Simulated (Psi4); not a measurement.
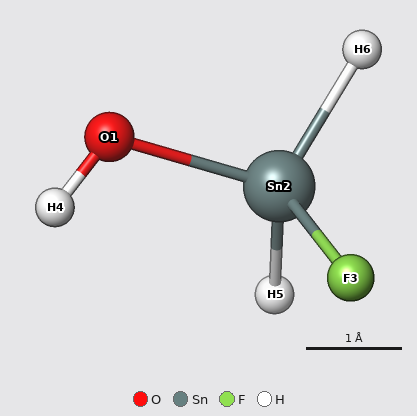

The structure as given in the input (ball-and-stick view, seen at a tilt; atoms are numbered from 1 in the order of the input). Sticks mark near contacts. Bond lengths as drawn: F–Sn 1.92 Å, H–O 0.96 Å, H–Sn 1.69 to 1.70 Å and O–Sn 1.95 Å.

# SnH3OF: property calculation

The run: property calculation of SnH3OF, SMILES [OH][SnH2][F]. Method and program: wB97X-D/def2-SVP, RKS, core potentials def2 (Psi4 1.11).

The geometry comes from this level: PBE0-D4/def2-TZVP.

Input file (job.py):
```python
import psi4

psi4.set_memory('1600 MB')
psi4.set_num_threads(1)
psi4.set_output_file('output.dat', False)

mol = psi4.geometry("""
0 1
O     -2.67282863    -0.62927880    -0.80313360
Sn     0.57126421     0.48358092     0.53611530
F      2.66281308    -2.48517883     0.57088626
H     -2.58627917    -1.29578520    -2.48820239
H      2.07132881     2.48895828    -1.47795480
H      0.03307021     1.31657219     3.57517286
units bohr
symmetry c1
""")

options = {'reference': 'rks', 'puream': True, 'scf_type': 'direct', 'dft_radial_points': 99, 'dft_spherical_points': 590, 'ints_tolerance': 1e-08, 'maxiter': 60}
psi4.set_options(options)

energy_value, wavefunction = psi4.energy("wb97x-d/def2-SVP", molecule=mol, return_wfn=True)
psi4.oeprop(wavefunction, "DIPOLE", "QUADRUPOLE", "MULLIKEN_CHARGES", "LOWDIN_CHARGES")
print('E =', round(energy_value, 9))
```

Hardware: 1 thread of Intel Xeon (Sapphire Rapids), 16 GiB of memory available, shared host.

Command:
```bash
python job.py
```

The program's output:
```
Psi4 1.11 release

   => Loading Basis Set <=

    Name: DEF2-SVP
    Role: ORBITAL
    Keyword: BASIS

    !!!  WARNING: ECP capability is in beta. Please check occupations closely.  !!!

   => WB97X-D: Empirical Dispersion <=

    Chai and Head-Gordon Dispersion Correction

        s6 =       1.000000

         ---------------------------------------------------------
                                   SCF
                              RKS Reference
                        1 Threads,   1525 MiB Core
         ---------------------------------------------------------

  ==> Geometry <==

    Molecular point group: c1
    Full point group: C1

    Geometry (in Bohr), charge = 0, multiplicity = 1:

       Center              X                  Y                   Z               Mass
    ------------   -----------------  -----------------  -----------------  -----------------
         O           -3.153123711417    -0.649745692347    -1.195025880991    15.994914619570
         SN           0.090969128583     0.463114027653     0.144223019009   119.902201630000
         F            2.182517998583    -2.505645722347     0.178993979009    18.998403162730
         H           -3.066574251417    -1.316252092347    -2.880094670991     1.007825032230
         H            1.591033728583     2.468491387653    -1.869847080991     1.007825032230
         H           -0.447224871417     1.296105297653     3.183280579009     1.007825032230

  Running in c1 symmetry.

  Rotational constants: A =      0.35940  B =      0.18687  C =      0.13243 [cm^-1]
  Rotational constants: A =  10774.39356  B =   5602.13539  C =   3970.25676 [MHz]
  Nuclear repulsion =  145.590402903638193

  Charge       = 0
  Multiplicity = 1
  Electrons    = 42
  Nalpha       = 21
  Nbeta        = 21

  ==> Algorithm <==

  SCF Algorithm Type is DIRECT.
  DIIS enabled.
  MOM disabled.
  Fractional occupation disabled.
  Guess Type is SAD.
  Energy threshold   = 1.00e-06
  Density threshold  = 1.00e-06
  Integral threshold = 1.00e-08

  ==> Primary Basis <==

  Basis Set: DEF2-SVP
    Blend: DEF2-SVP
    Number of shells: 31
    Number of basis functions: 69
    Number of Cartesian functions: 73
    Spherical Harmonics?: true
    Max angular momentum: 2

  Core potential: DEF2-SVP
    Number of shells: 4
    Number of ECP primitives: 18
    Number of ECP core electrons: 28
    Max angular momentum: 3

  ==> DFT Potential <==

   => LibXC <=

    Version 7.1.2

   => Composite Functional: WB97X-D <=

    wB97X-D Hyb-GGA Exchange-Correlation Functional

    Deriv               =              1
    GGA                 =           TRUE
    Meta                =          FALSE

    Exchange Hybrid     =           TRUE
    MP2 Hybrid          =          FALSE

   => Exchange-Correlation Functionals <=

    1.0000   wB97X-D range-separated functional

   => Exact (HF) Exchange <=

    0.7780            HF,LR [omega = 0.2000]
    0.2220               HF

   => LibXC Density Thresholds  <==

    XC_HYB_GGA_XC_WB97X_D:  1.00E-14

   => Molecular Quadrature <=

    Radial Scheme          =       TREUTLER
    Pruning Scheme         =           NONE
    Nuclear Scheme         =       TREUTLER

    Blocking Scheme        =         OCTREE
    BS radius alpha        =              1
    Pruning alpha          =              1
    Radial Points          =             99
    Spherical Points       =            590
    Total Points           =         335236
    Total Blocks           =           2484
    Max Points             =            256
    Max Functions          =             68
    Weights Tolerance      =       1.00E-15

   => Loading Basis Set <=

    Name: (DEF2-SVP AUX)
    Role: JKFIT
    Keyword: DF_BASIS_SCF

  Starting with a DF guess...

  ==> Integral Setup <==

  DFHelper Memory: AOs need 0.047 GiB; user supplied 0.607 GiB.
  SCF_SUBTYPE=INCORE selected. In-core MEM_DF algorithm will be used.
  Using in-core AOs.

  ==> MemDFJK: Density-Fitted J/K Matrices <==

    J tasked:                   Yes
    K tasked:                   Yes
    wK tasked:                  Yes
    Omega:                2.000E-01
    Memory [MiB]:               621
    Algorithm:                 Core
    Schwarz Cutoff:           1E-08
    Mask sparsity (%):       2.1004
    Fitting Condition:        1E-10

   => Auxiliary Basis Set <=

  Basis Set: (DEF2-SVP AUX)
    Blend: DEF2-UNIVERSAL-JKFIT
    Number of shells: 114
    Number of basis functions: 426
    Number of Cartesian functions: 555
    Spherical Harmonics?: true
    Max angular momentum: 5

  Cached 100.0% of DFT collocation blocks in 0.510 [GiB].

  Minimum eigenvalue in the overlap matrix is 3.2126666133E-02.
  Reciprocal condition number of the overlap matrix is 8.1229955514E-03.
    Using symmetric orthogonalization.

  ==> Pre-Iterations <==

  SCF Guess: Superposition of Atomic Densities via on-the-fly atomic UHF (no occupation information).

   -------------------------
    Irrep   Nso     Nmo
   -------------------------
     A         69      69
   -------------------------
    Total      69      69
   -------------------------

  ==> Iterations <==

                           Total Energy        Delta E     RMS |[F,P]|

   @DF-RKS iter SAD:  -388.99208722236193   -3.88992e+02   0.00000e+00
   @DF-RKS iter   1:  -390.84361868104492   -1.85153e+00   1.09522e-02 ADIIS/DIIS
   @DF-RKS iter   2:  -390.70956854577776    1.34050e-01   1.41835e-02 ADIIS/DIIS
   @DF-RKS iter   3:  -391.05807083908701   -3.48502e-01   6.81670e-04 ADIIS/DIIS
   @DF-RKS iter   4:  -391.05872701000760   -6.56171e-04   3.21384e-04 ADIIS/DIIS
   @DF-RKS iter   5:  -391.05888436319708   -1.57353e-04   1.39142e-04 ADIIS/DIIS
   @DF-RKS iter   6:  -391.05891735267556   -3.29895e-05   2.43165e-05 DIIS
   @DF-RKS iter   7:  -391.05891942779726   -2.07512e-06   3.17570e-06 DIIS
   @DF-RKS iter   8:  -391.05891953194242   -1.04145e-07   9.50872e-07 DIIS

  DF guess converged.

  ==> DirectJK: Integral-Direct J/K Matrices <==

    J tasked:                  Yes
    K tasked:                  Yes
    wK tasked:                 Yes
    Omega:               2.000E-01
    Integrals threads:           1
    Screening Type:           CSAM
    Screening Cutoff:        1E-08
    Incremental Fock:           No

   @RKS iter   9:  -391.05889366714172   -3.91059e+02   2.32214e-06 DIIS
   @RKS iter  10:  -391.05889367622916   -9.08744e-09   2.91690e-07 DIIS
  Energy and wave function converged.

  ==> Post-Iterations <==

   Electrons on quadrature grid:
      Ntotal   =   41.9999998621 ; deviation = -1.379e-07

    Orbital Energies [Eh]
    ---------------------

    Doubly Occupied:

       1A    -24.752818     2A    -19.251631     3A     -5.245627
       4A     -3.584754     5A     -3.582990     6A     -3.580788
       7A     -1.220250     8A     -1.168675     9A     -1.153884
      10A     -1.151894    11A     -1.150857    12A     -1.125974
      13A     -1.043118    14A     -0.635314    15A     -0.542980
      16A     -0.479555    17A     -0.476287    18A     -0.457635
      19A     -0.425942    20A     -0.410420    21A     -0.391006

    Virtual:

      22A      0.057651    23A      0.066527    24A      0.082818
      25A      0.164920    26A      0.184107    27A      0.244175
      28A      0.272968    29A      0.341782    30A      0.351228
      31A      0.415890    32A      0.457545    33A      0.512823
      34A      0.524591    35A      0.663864    36A      0.731554
      37A      0.783159    38A      0.792117    39A      1.087092
      40A      1.101792    41A      1.172630    42A      1.303992
      43A      1.328018    44A      1.354250    45A      1.403199
      46A      1.520506    47A      1.543030    48A      1.592746
      49A      1.649845    50A      1.688234    51A      1.757281
      52A      1.802678    53A      1.901349    54A      2.008100
      55A      2.314669    56A      2.756326    57A      2.849654
      58A      3.057554    59A      3.059423    60A      3.216992
      61A      3.220533    62A      3.232036    63A      3.242284
      64A      3.325431    65A      3.797423    66A     15.100719
      67A     15.291652    68A     15.573945    69A     52.536180

    Final Occupation by Irrep:
              A
    DOCC [    21 ]
    NA   [    21 ]
    NB   [    21 ]

  @RKS Final Energy:  -391.05889367622916

   => Energetics <=

    Nuclear Repulsion Energy =            145.5904029036381928
    One-Electron Energy =                -911.7651034314230856
    Two-Electron Energy =                 401.7636312259867850
    DFT Exchange-Correlation Energy =     -26.6465364743015165
    Empirical Dispersion Energy =          -0.0012879001295381
    VV10 Nonlocal Energy =                  0.0000000000000000
    Total Energy =                       -391.0588936762291610

Computation Completed

Properties will be evaluated at   0.000000,   0.000000,   0.000000 [a0]

Properties computed using the SCF density matrix

 Multipole Moments:

 ------------------------------------------------------------------------------------
     Multipole            Electronic (a.u.)      Nuclear  (a.u.)        Total (a.u.)
 ------------------------------------------------------------------------------------

 L = 1.  Multiply by 2.5417464519 to convert [e a0] to [Debye]
 Dipole X            :          5.5062349           -5.5037723            0.0024626
 Dipole Y            :         16.0008835          -15.1119238            0.8889596
 Dipole Z            :          6.0442170           -6.3430160           -0.2987990
 Magnitude           :                                                    0.9378359

 ------------------------------------------------------------------------------------

	total time  =          8 seconds =       0.13 minutes

Properties will be evaluated at   0.000000,   0.000000,   0.000000 [a0]
OEProp: No title given, name of density matrix used for the following properties is 'SCF density'

 Multipole Moments:

 ------------------------------------------------------------------------------------
     Multipole            Electronic (a.u.)      Nuclear  (a.u.)        Total (a.u.)
 ------------------------------------------------------------------------------------

 L = 1.  Multiply by 2.5417464519 to convert [e a0] to [Debye]
 Dipole X            :          5.5062349           -5.5037723            0.0024626
 Dipole Y            :         16.0008835          -15.1119238            0.8889596
 Dipole Z            :          6.0442170           -6.3430160           -0.2987990
 Magnitude           :                                                    0.9378359

 L = 2.  Multiply by 1.3450342976 to convert [e a0^2] to [Debye ang]
 Quadrupole XX       :       -165.2728819          134.7253109          -30.5475710
 Quadrupole XY       :         26.5680058          -24.5166965            2.0513093
 Quadrupole XZ       :        -37.3731612           38.3824624            1.0093012
 Quadrupole YY       :       -102.0403561           74.1059996          -27.9343565
 Quadrupole YZ       :         -5.5778168            6.9457574            1.3679405
 Quadrupole ZZ       :        -57.8577746           34.0951993          -23.7625753
 Traceless XX        :        -56.8825444           53.7498077           -3.1327367
 Traceless YY        :          6.3499814           -6.8695037           -0.5195222
 Traceless ZZ        :         50.5325630          -46.8803040            3.6522590

 ------------------------------------------------------------------------------------
  Mulliken Charges: (a.u.)
   Center  Symbol    Alpha    Beta     Spin     Total
       1     O     4.25419  4.25419  0.00000 -0.50839
       2    SN    10.51732 10.51732  0.00000  0.96537
       3     F     4.72867  4.72867  0.00000 -0.45734
       4     H     0.40048  0.40048  0.00000  0.19903
       5     H     0.55481  0.55481  0.00000 -0.10962
       6     H     0.54452  0.54452  0.00000 -0.08905

   Total alpha = 21.00000, Total beta = 21.00000, Total charge =  0.00000

  Lowdin Charges: (a.u.)
   Center  Symbol    Alpha    Beta     Spin     Total
       1     O     4.15317  4.15317  0.00000 -0.30633
       2    SN    10.62672 10.62672  0.00000  0.74657
       3     F     4.67178  4.67178  0.00000 -0.34356
       4     H     0.46104  0.46104  0.00000  0.07791
       5     H     0.54673  0.54673  0.00000 -0.09345
       6     H     0.54056  0.54056  0.00000 -0.08113

  Total alpha = 21.00000, Total beta = 21.00000, Total charge =  0.00000
```

Standard output:
```
E = -391.058893676
```

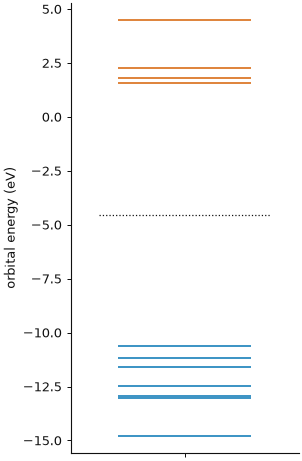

Orbital energies near the frontier; the dotted line parts filled from empty levels, and levels within 0.02 eV of each other stand side by side. Highest filled −10.64 eV, lowest empty 1.57 eV, 12.21 eV apart.

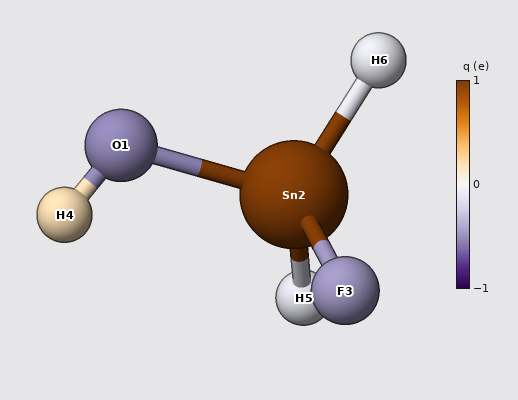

Mulliken charges, as the colour of each atom (ball-and-stick view, seen on its broad side; atoms are numbered from 1 in the order of the input). By element: O −0.51, Sn +0.97, F −0.46 and H −0.11 to +0.20 e.

Key numbers:

```tsv
quantity	value
outcome	converged
total energy	−391.058894 hartree
dispersion energy	−0.001288 hartree
basis functions	69
HOMO	−10.64 eV
LUMO	1.57 eV
dipole moment	2.38 D
wall time	9.6 s
peak memory	0.8 GiB
```
